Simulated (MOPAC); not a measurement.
# PM6-D3 run of BH2O (SMILES [BH]O)

What is the vertical ionisation energy of BH2O at PM6-D3? 

Program for the calculation: MOPAC 23.2.5.

13 further runs of the same task are left out: 13 set aside as unsound or not needed.

## Step 1: Starting point

BH2O: 4 atoms, total charge 0, spin state doublet. As SMILES, `[BH]O`. Geometry: optimised at PM6-D3.

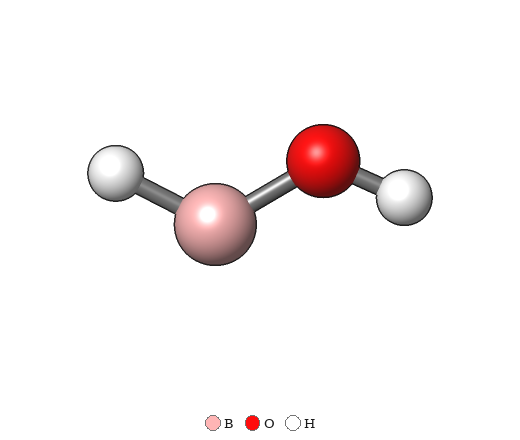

Viewed from a chosen angle; boron pink, oxygen red, hydrogen white.

## Step 2: Vibrational wavenumbers at PM6-D3

calc.mop

```
PM6-D3 FORCE UHF THERMO(298,398,100) THREADS=1 AUX(PRECISION=6)

[BH]O
B     -0.009190 +1    -0.484604 +1     0.400990 +1
O      0.157036 +1     0.523126 +1    -0.437681 +1
H     -1.043922 +1    -1.036797 +1     0.521853 +1
H      0.957714 +1     0.989515 +1    -0.566148 +1
```

Command:

```
mopac calc.mop
```

calc.out:

```text
MOPAC v23.2.5
PM6-D3 CALCULATION RESULTS
[...]
           Empirical Formula: H2 O B  =     4 atoms
      MOLECULAR POINT GROUP   :   Cs
[...]
 DIPOLE           X         Y         Z       TOTAL
 POINT-CHG.     0.002    -1.015    -0.000     1.015
 HYBRID         0.889     0.125    -0.000     0.897
 SUM            0.891    -0.890    -0.000     1.259
          GRADIENT NORM =   0.02221
[...]
          ZERO POINT ENERGY      12.664 KCAL/MOL
[...]
 FREQUENCY           579.79         O 2 -- H 4         +71.5% ( 97.9%)      2.3%
[...]
 FREQUENCY           725.09         O 2 -- H 4         +72.6% ( 62.9%)      0.0%
[...]
 FREQUENCY           915.25         B 1 -- H 3         +80.1% ( 89.7%)      2.4%
[...]
 FREQUENCY          1343.66         B 1 -- O 2         +65.4% ( 99.5%)     99.5%
[...]
 FREQUENCY          2426.27         O 2 -- H 4         +99.2% ( 99.7%)     96.9%
[...]
 FREQUENCY          2868.39         B 1 -- H 3         +98.6% ( 99.9%)     99.9%
[...]
   TEMP. (K)   PARTITION FUNCTION   H.O.F.    ENTHALPY  HEAT CAPACITY ENTROPY
                                   KCAL/MOL   CAL/MOLE    CAL/K/MOL  CAL/K/MOL
 298.00  VIB.     0.1113D+01                   209.7436     2.4649     0.9166
         ROT.     0.1295D+04                   888.2803     2.9808    17.2211
         INT.     0.1441D+04                  1098.0239     5.4457    18.1377
         TRA.     0.1496D+27                  1480.4672     4.9680    36.0079
         TOT.                      -26.285    2578.4911    10.4137    54.1456
 298.00  VIB.     0.1113D+01                   209.7436     2.4649     0.9166
         ROT.     0.1295D+04                   888.2803     2.9808    17.2211
[...]
           FORCE CONSTANT IN CARTESIAN COORDINATES (Millidynes/A)
    ATOM   CHEMICAL       X               Y               Z
   NUMBER   SYMBOL  FORCE CONSTANT  FORCE CONSTANT  FORCE CONSTANT
      1       B        8.305482        4.008956        0.106225
      2       O        7.647205        1.915763        0.203593
      3       H        1.623422        3.211195        0.111292
      4       H        1.780100        1.785502        0.184387
[...]
 * JOB ENDED NORMALLY *
[...]
```

It took 0.06 s on 1 thread of Arm Neoverse V1, shared host.

## Step 3: The singlet cation: a single-point energy at PM6-D3

input.mop

```
DISP CHARGE=1 1SCF PM6-D3 THREADS=1 AUX(PRECISION=6)
energy of BH2O

B     -0.009190 +1    -0.484604 +1     0.400990 +1
O      0.157036 +1     0.523126 +1    -0.437681 +1
H     -1.043922 +1    -1.036797 +1     0.521853 +1
H      0.957714 +1     0.989515 +1    -0.566148 +1
```

Command:

```
mopac input.mop
```

input.out:

```text
MOPAC v23.2.5
PM6-D3 CALCULATION RESULTS
[...]
           Empirical Formula: H2 O B  =     4 atoms
      MOLECULAR POINT GROUP   :   Cs
[...]
     SCF FIELD WAS ACHIEVED
[...]
                              SUM =        150.09251 KCAL/MOL = FINAL HEAT OF FORMATION
          TOTAL ENERGY            =       -365.62916 EV
          ELECTRONIC ENERGY       =       -654.09874 EV
          CORE-CORE REPULSION     =        288.46958 EV
          COSMO AREA              =         64.96 SQUARE ANGSTROMS
          COSMO VOLUME            =         46.69 CUBIC ANGSTROMS
          IONIZATION POTENTIAL    =         20.424458 EV
          HOMO LUMO ENERGIES (EV) =        -20.424 -7.592
          NO. OF FILLED LEVELS    =          5
          MOLECULAR WEIGHT        =         28.8252         POINT GROUP:  Cs
[...]
                             CARTESIAN COORDINATES
   1    B       -0.009190000    -0.484604000     0.400990000
   2    O        0.157036000     0.523126000    -0.437681000
   3    H       -1.043922000    -1.036797000     0.521853000
   4    H        0.957714000     0.989515000    -0.566148000
           Empirical Formula: H2 O B  =     4 atoms
      MOLECULAR POINT GROUP   :   Cs
[...]
              NET ATOMIC CHARGES AND DIPOLE CONTRIBUTIONS
  ATOM NO.   TYPE          CHARGE      No. of ELECS.   s-Pop       p-Pop
    1          B           0.837305        2.1627     1.06864     1.09405
    2          O          -0.372782        6.3728     1.67187     4.70091
    3          H           0.155480        0.8445     0.84452
    4          H           0.379996        0.6200     0.62000
 DIPOLE           X         Y         Z       TOTAL
 POINT-CHG.     0.263    -2.368     2.205     3.246
 HYBRID         1.326     0.450     0.074     1.402
 SUM            1.589    -1.917     2.279     3.376
[...]
 * JOB ENDED NORMALLY *
[...]
```

Wall time 0.02 s (1 thread of Arm Neoverse V1, shared host).

## Step 4: Outcome

At PM6-D3:

```
                                          quantity           value
                  run 2, PM6-D3: heat of formation  -26.3 kcal/mol
         run 2, PM6-D3: lowest harmonic wavenumber        580 cm⁻¹
        run 2, PM6-D3: highest harmonic wavenumber       2868 cm⁻¹
                  run 2, PM6-D3: zero-point energy     53.0 kJ/mol
                      singlet cation: total energy    -13.43662 Eh
                       singlet cation: HOMO energy       -20.42 eV
                       singlet cation: LUMO energy        -7.59 eV
                     singlet cation: HOMO–LUMO gap        12.83 eV
                 singlet cation: dispersion energy    -0.58 kJ/mol
                 singlet cation: heat of formation  150.1 kcal/mol
vertical ionisation energy (to the singlet cation)        7.648 eV
```

The vertical ionisation energy comes to 7.65 eV (176 kcal/mol). Only the singlet of the ionised species was computed; a triplet could lie lower. All 6 modes (run 2, PM6-D3) are real, so the shape is a minimum at this level.
